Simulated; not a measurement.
## AlNH3Cl3: molecular dynamics (part 5 of 5)

AlNH3Cl3; UKS PBE/6-31G. It belongs to a series of runs on one base structure; here: dynamics from the start.

Geometry of the input (Å):
```
Al -0.9026  0.4974  -0.5775
N  0.4518  -0.9452  0.4702
Cl -0.8263  0.1396  -2.5598
Cl -2.3580  1.0330  0.7113
H  1.1087  0.2169  0.4939
Cl 1.1906  1.9135  0.0465
H  0.3038  -1.2371  1.4258
H  1.0321  -1.6179  -0.0103
```

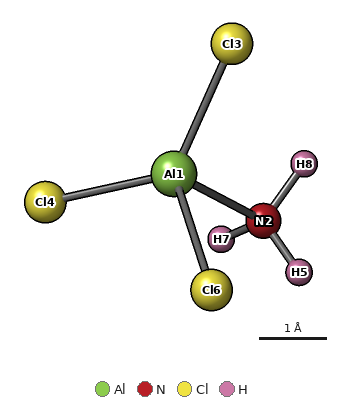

Fig. 1: The geometry at step 135 of the log (ball-and-stick view, seen at a tilt; atoms are numbered from 1 in the order of the input).

### Trajectory as extended XYZ, continued
```
8
Properties=species:S:1:pos:R:3:forces:R:3 step=120 time_fs=60.0 energy=-45684.62877 temperature=1606.0
Al   -0.6347    0.6357   -0.5040    1.7077   0.3119   0.7925
N     0.1695   -1.2875    0.3395   -1.3905   3.6382  -1.8964
Cl   -0.8466   -0.0059   -2.6703    0.0326   0.1704   0.6918
Cl   -2.4281    1.0126    0.8039    0.3653  -0.2098  -0.3777
H     1.0414   -1.3235    0.7202    3.6839   0.6556   1.6988
Cl    1.2377    2.1728    0.0780   -1.4547  -1.2831  -0.5319
H    -0.4718   -1.6377    0.9429   -3.0450  -0.9900   3.3144
H     0.1491   -1.9082   -0.3831    0.1008  -2.2932  -3.6916
8
Properties=species:S:1:pos:R:3:forces:R:3 step=121 time_fs=60.5 energy=-45684.71720 temperature=1718.2
Al   -0.6408    0.6345   -0.5067    1.8054   0.3266   0.8364
N     0.1614   -1.2922    0.3363    0.8565   3.8413  -1.0050
Cl   -0.8457   -0.0060   -2.6655    0.0199   0.1525   0.6143
Cl   -2.4241    1.0110    0.8019    0.2983  -0.1934  -0.3362
H     1.0706   -1.3226    0.7325    1.4732   0.6553   0.7253
Cl    1.2401    2.1773    0.0784   -1.4768  -1.3027  -0.5384
H    -0.4769   -1.6384    0.9411   -3.1263  -1.0867   3.4551
H     0.1429   -1.9076   -0.3885    0.1498  -2.3929  -3.7515
8
Properties=species:S:1:pos:R:3:forces:R:3 step=123 time_fs=61.5 energy=-45684.89044 temperature=1936.6
Al   -0.6524    0.6321   -0.5118    2.0029   0.3338   0.9307
N     0.1458   -1.2997    0.3295    2.6569   2.5494   0.1545
Cl   -0.8438   -0.0060   -2.6558   -0.0054   0.1145   0.4488
Cl   -2.4162    1.0076    0.7979    0.1578  -0.1580  -0.2471
H     1.1350   -1.3164    0.7602   -1.7388   0.5010  -0.6911
Cl    1.2447    2.1860    0.0790   -1.5133  -1.3347  -0.5492
H    -0.5082   -1.6474    0.9613   -1.7930  -0.5886   2.2385
H     0.1318   -1.9227   -0.4250    0.2329  -1.4173  -2.2850
8
Properties=species:S:1:pos:R:3:forces:R:3 step=125 time_fs=62.5 energy=-45684.83155 temperature=1862.1
Al   -0.6633    0.6299   -0.5165    2.1944   0.3218   1.0268
N     0.1320   -1.3055    0.3227    2.1932   0.5805   0.5693
Cl   -0.8419   -0.0061   -2.6460   -0.0293   0.0736   0.2731
Cl   -2.4083    1.0042    0.7938    0.0119  -0.1206  -0.1511
H     1.1839   -1.3054    0.7818   -3.2257   0.2788  -1.3603
Cl    1.2489    2.1943    0.0794   -1.5418  -1.3609  -0.5572
H    -0.5565   -1.6618    1.0024    0.1614   0.1754   0.2671
H     0.1229   -1.9511   -0.4829    0.2358   0.0514  -0.0678
8
Properties=species:S:1:pos:R:3:forces:R:3 step=126 time_fs=63.0 energy=-45684.70352 temperature=1700.5
Al   -0.6685    0.6288   -0.5187    2.2847   0.3134   1.0728
N     0.1256   -1.3081    0.3195    1.7856  -0.1552   0.6284
Cl   -0.8410   -0.0061   -2.6411   -0.0402   0.0522   0.1827
Cl   -2.4043    1.0025    0.7917   -0.0619  -0.1013  -0.1011
H     1.1974   -1.2988    0.7880   -3.5580   0.1755  -1.5174
Cl    1.2508    2.1984    0.0795   -1.5538  -1.3729  -0.5602
H    -0.5811   -1.6688    1.0251    0.9323   0.4568  -0.5624
H     0.1192   -1.9659   -0.5134    0.2112   0.6315   0.8571
8
Properties=species:S:1:pos:R:3:forces:R:3 step=128 time_fs=64.0 energy=-45684.41931 temperature=1340.2
Al   -0.6782    0.6267   -0.5229    2.4511   0.2994   1.1568
N     0.1138   -1.3136    0.3133    1.0970  -0.9751   0.6191
Cl   -0.8391   -0.0061   -2.6312   -0.0600   0.0089  -0.0008
Cl   -2.3963    0.9990    0.7876   -0.2095  -0.0618   0.0020
H     1.1986   -1.2845    0.7894   -3.7327   0.0055  -1.6215
Cl    1.2543    2.2061    0.0797   -1.5745  -1.3956  -0.5649
H    -0.6224   -1.6791    1.0650    1.8899   0.7680  -1.6860
H     0.1135   -1.9901   -0.5666    0.1387   1.3508   2.0953
8
Properties=species:S:1:pos:R:3:forces:R:3 step=130 time_fs=65.0 energy=-45684.31535 temperature=1207.8
Al   -0.6870    0.6247   -0.5267    2.5976   0.2968   1.2269
N     0.1028   -1.3197    0.3076    0.5012  -1.1789   0.4909
Cl   -0.8372   -0.0061   -2.6213   -0.0773  -0.0337  -0.1862
Cl   -2.3884    0.9955    0.7835   -0.3559  -0.0211   0.1079
H     1.1643   -1.2701    0.7753   -3.3658  -0.1024  -1.4952
Cl    1.2574    2.2136    0.0797   -1.5923  -1.4172  -0.5681
H    -0.6459   -1.6822    1.0890    2.2360   0.8433  -2.2224
H     0.1090   -2.0016   -0.6001    0.0565   1.6131   2.6462
8
Properties=species:S:1:pos:R:3:forces:R:3 step=131 time_fs=65.5 energy=-45684.36538 temperature=1271.2
Al   -0.6911    0.6238   -0.5284    2.6631   0.3025   1.2558
N     0.0975   -1.3231    0.3048    0.1210  -1.1385   0.3564
Cl   -0.8363   -0.0061   -2.6163   -0.0853  -0.0541  -0.2789
Cl   -2.3845    0.9938    0.7814   -0.4283  -0.0004   0.1614
H     1.1348   -1.2633    0.7628   -2.9217  -0.1221  -1.3216
Cl    1.2588    2.2171    0.0797   -1.6005  -1.4277  -0.5693
H    -0.6498   -1.6807    1.0933    2.2378   0.8218  -2.3237
H     0.1070   -2.0016   -0.6076    0.0139   1.6186   2.7199
8
Properties=species:S:1:pos:R:3:forces:R:3 step=133 time_fs=66.5 energy=-45684.59865 temperature=1565.2
Al   -0.6985    0.6220   -0.5315    2.7776   0.3334   1.2988
N     0.0867   -1.3304    0.2995   -1.1539  -0.8523  -0.1967
Cl   -0.8345   -0.0061   -2.6065   -0.0998  -0.0932  -0.4626
Cl   -2.3768    0.9903    0.7773   -0.5704   0.0408   0.2687
H     1.0565   -1.2503    0.7290   -1.1778  -0.0353  -0.6081
Cl    1.2613    2.2239    0.0795   -1.6159  -1.4489  -0.5711
H    -0.6417   -1.6720    1.0852    1.9140   0.6674  -2.2036
H     0.1030   -1.9903   -0.6031   -0.0737   1.3880   2.4745
8
Properties=species:S:1:pos:R:3:forces:R:3 step=135 time_fs=67.5 energy=-45684.74112 temperature=1741.5
Al   -0.7049    0.6203   -0.5341    2.8690   0.3928   1.3211
N     0.0751   -1.3382    0.2940   -3.4014  -0.2495  -1.3014
Cl   -0.8327   -0.0062   -2.5968   -0.1122  -0.1302  -0.6417
Cl   -2.3692    0.9869    0.7733   -0.7074   0.0808   0.3756
H     0.9678   -1.2376    0.6898    2.1010   0.3496   0.7661
Cl    1.2633    2.2304    0.0792   -1.6299  -1.4708  -0.5718
H    -0.6156   -1.6570    1.0564    1.0318   0.3040  -1.4978
H     0.0984   -1.9659   -0.5755   -0.1509   0.7234   1.5500
8
Properties=species:S:1:pos:R:3:forces:R:3 step=137 time_fs=68.5 energy=-45684.54710 temperature=1496.8
Al   -0.7103    0.6187   -0.5363    2.9402   0.4655   1.3283
N     0.0612   -1.3463    0.2876   -5.1170   1.0479  -2.4110
Cl   -0.8310   -0.0063   -2.5873   -0.1216  -0.1661  -0.8162
Cl   -2.3618    0.9834    0.7694   -0.8389   0.1198   0.4820
H     0.8996   -1.2213    0.6581    5.5548   0.9861   2.2038
Cl    1.2649    2.2364    0.0787   -1.6405  -1.4931  -0.5707
H    -0.5801   -1.6393    1.0137   -0.6102  -0.3804   0.1070
H     0.0923   -1.9350   -0.5335   -0.1668  -0.5797  -0.3232
8
Properties=species:S:1:pos:R:3:forces:R:3 step=138 time_fs=69.0 energy=-45684.39618 temperature=1306.0
Al   -0.7126    0.6180   -0.5372    2.9709   0.4958   1.3306
N     0.0530   -1.3501    0.2838   -4.5388   2.1709  -2.4471
Cl   -0.8301   -0.0063   -2.5827   -0.1252  -0.1834  -0.9028
Cl   -2.3582    0.9817    0.7675   -0.9031   0.1396   0.5351
H     0.8836   -1.2100    0.6493    6.0408   1.1759   2.3792
Cl    1.2655    2.2393    0.0783   -1.6435  -1.5039  -0.5693
H    -0.5635   -1.6314    0.9917   -1.6739  -0.8379   1.2537
H     0.0887   -1.9208   -0.5124   -0.1272  -1.4570  -1.5795
8
Properties=species:S:1:pos:R:3:forces:R:3 step=140 time_fs=70.0 energy=-45684.23136 temperature=1096.7
Al   -0.7164    0.6167   -0.5386    3.0330   0.5220   1.3443
N     0.0345   -1.3563    0.2751   -0.4873   4.8567  -1.2798
Cl   -0.8284   -0.0065   -2.5735   -0.1313  -0.2161  -1.0782
Cl   -2.3512    0.9783    0.7638   -1.0305   0.1816   0.6411
H     0.8932   -1.1791    0.6481    3.6700   0.8433   1.3169
Cl    1.2664    2.2447    0.0776   -1.6442  -1.5225  -0.5644
H    -0.5447   -1.6226    0.9594   -3.4570  -1.6489   3.3823
H     0.0806   -1.9049   -0.4846    0.0473  -3.0160  -3.7623
8
Properties=species:S:1:pos:R:3:forces:R:3 step=142 time_fs=71.0 energy=-45684.36551 temperature=1265.5
Al   -0.7192    0.6156   -0.5396    3.1069   0.4932   1.3782
N     0.0156   -1.3593    0.2655    2.6871   5.5986   0.0717
Cl   -0.8267   -0.0067   -2.5646   -0.1382  -0.2457  -1.2586
Cl   -2.3445    0.9750    0.7602   -1.1587   0.2270   0.7459
H     0.9373   -1.1404    0.6594    0.1439  -0.0148  -0.1476
Cl    1.2669    2.2497    0.0767   -1.6386  -1.5365  -0.5578
H    -0.5576   -1.6291    0.9581   -3.1734  -1.6017   3.3058
H     0.0731   -1.9167   -0.4912    0.1710  -2.9201  -3.5376
8
Properties=species:S:1:pos:R:3:forces:R:3 step=143 time_fs=71.5 energy=-45684.48756 temperature=1417.0
Al   -0.7201    0.6151   -0.5399    3.1472   0.4631   1.4011
N     0.0067   -1.3593    0.2606    3.0626   4.8799   0.4809
Cl   -0.8259   -0.0068   -2.5603   -0.1422  -0.2595  -1.3495
Cl   -2.3412    0.9733    0.7585   -1.2225   0.2503   0.7971
H     0.9618   -1.1206    0.6652   -1.1288  -0.4056  -0.6421
Cl    1.2669    2.2520    0.0762   -1.6342  -1.5421  -0.5542
H    -0.5760   -1.6383    0.9698   -2.2357  -1.2185   2.3218
H     0.0698   -1.9335   -0.5078    0.1535  -2.1676  -2.4551
8
Properties=species:S:1:pos:R:3:forces:R:3 step=145 time_fs=72.5 energy=-45684.52444 temperature=1463.7
Al   -0.7212    0.6143   -0.5401    3.2212   0.3938   1.4471
N    -0.0094   -1.3571    0.2512    2.5543   2.6758   0.8351
Cl   -0.8243   -0.0072   -2.5520   -0.1500  -0.2855  -1.5262
Cl   -2.3349    0.9701    0.7553   -1.3449   0.2956   0.8950
H     1.0007   -1.0846    0.6716   -2.5980  -0.9663  -1.1547
Cl    1.2667    2.2564    0.0751   -1.6241  -1.5525  -0.5468
H    -0.6263   -1.6643    1.0070   -0.0827  -0.2683  -0.0483
H     0.0643   -1.9804   -0.5555    0.0242  -0.2925   0.0988
8
Properties=species:S:1:pos:R:3:forces:R:3 step=147 time_fs=73.5 energy=-45684.25352 temperature=1122.7
Al   -0.7211    0.6136   -0.5398    3.2710   0.3420   1.4784
N    -0.0238   -1.3530    0.2424    1.7838   0.9136   0.8573
Cl   -0.8227   -0.0076   -2.5441   -0.1562  -0.3090  -1.6879
Cl   -2.3290    0.9669    0.7523   -1.4550   0.3365   0.9840
H     1.0153   -1.0577    0.6672   -3.1082  -1.2708  -1.2643
Cl    1.2661    2.2604    0.0738   -1.6148  -1.5633  -0.5399
H    -0.6778   -1.6929    1.0443    1.3800   0.4491  -1.6619
H     0.0591   -2.0305   -0.6028   -0.1005   1.1020   1.8343
8
Properties=species:S:1:pos:R:3:forces:R:3 step=148 time_fs=74.0 energy=-45684.10272 temperature=931.6
Al   -0.7206    0.6133   -0.5395    3.2840   0.3297   1.4853
N    -0.0305   -1.3506    0.2382    1.4624   0.3135   0.8137
Cl   -0.8219   -0.0078   -2.5403   -0.1587  -0.3192  -1.7613
Cl   -2.3262    0.9654    0.7510   -1.5043   0.3548   1.0243
H     1.0116   -1.0487    0.6605   -3.1334  -1.3479  -1.2277
Cl    1.2656    2.2622    0.0731   -1.6110  -1.5689  -0.5369
H    -0.6993   -1.7061    1.0577    1.8047   0.6898  -2.1195
H     0.0562   -2.0523   -0.6207   -0.1436   1.5482   2.3222
8
Properties=species:S:1:pos:R:3:forces:R:3 step=150 time_fs=75.0 energy=-45683.95649 temperature=745.4
Al   -0.7187    0.6127   -0.5384    3.2859   0.3360   1.4802
N    -0.0432   -1.3458    0.2302    0.8482  -0.5123   0.6463
Cl   -0.8204   -0.0083   -2.5331   -0.1629  -0.3350  -1.8916
Cl   -2.3210    0.9624    0.7484   -1.5900   0.3874   1.0952
H     0.9820   -1.0404    0.6384   -2.7905  -1.3583  -1.0042
Cl    1.2643    2.2655    0.0716   -1.6060  -1.5797  -0.5322
H    -0.7288   -1.7269    1.0688    2.2145   0.9991  -2.5412
H     0.0492   -2.0840   -0.6392   -0.1992   2.0629   2.7475
```

### Key numbers

| quantity | value |
| --- | --- |
| outcome | finished |
| mean temperature over the second half | 1544 K |
| trajectory | 150 steps, 75 fs |
| ensemble | nve |
| temperature in the input | 100.0 K |
| time step | 0.5 fs |
| potential energy (last step) | −45683.9565 eV |
| mean-field energy (last step) | −45683.9565 eV |
| largest force (length of the vector) (last step) | 3.620 eV/Å |
| wall time | 14 min |
| peak memory | 0.14 GiB |

### Remarks

So short a trajectory is not equilibrated.

Hardware: one thread of Arm Neoverse V1. The host was shared, and the program was a development build.
